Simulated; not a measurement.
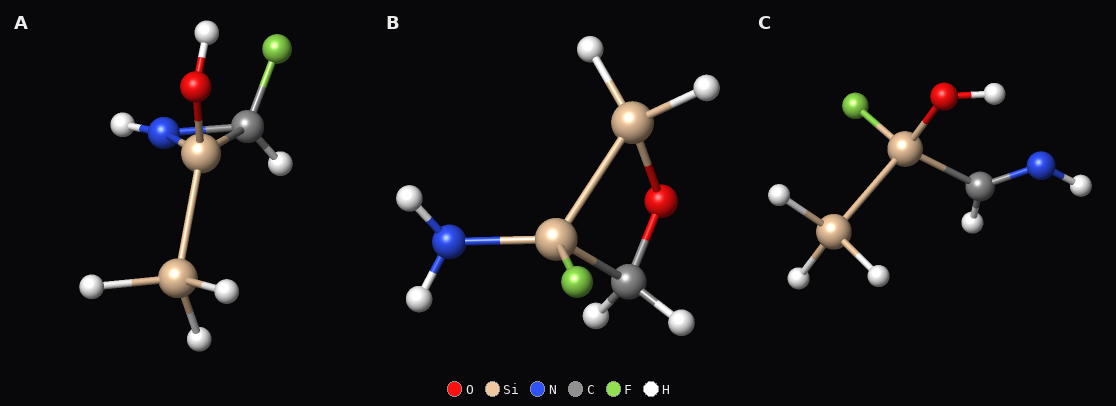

Figure made from data computed with an electronic-structure code.

**Match each picture to its SMILES.**
(1) O[Si@@]1([SiH3])N[C@H]1F
(2) N[Si@@]1(F)CO[SiH2]1
(3) [H]/N=C/[Si@@](O)(F)[SiH3]

A is (1), B is (2), C is (3).

Timing: 3 timed runs behind this took 32 to 47 s of wall time each, on 2 threads of AMD EPYC 7R13, plus one NVIDIA H100 GPU for one of the runs. Shared hosts and GPUs; development build.
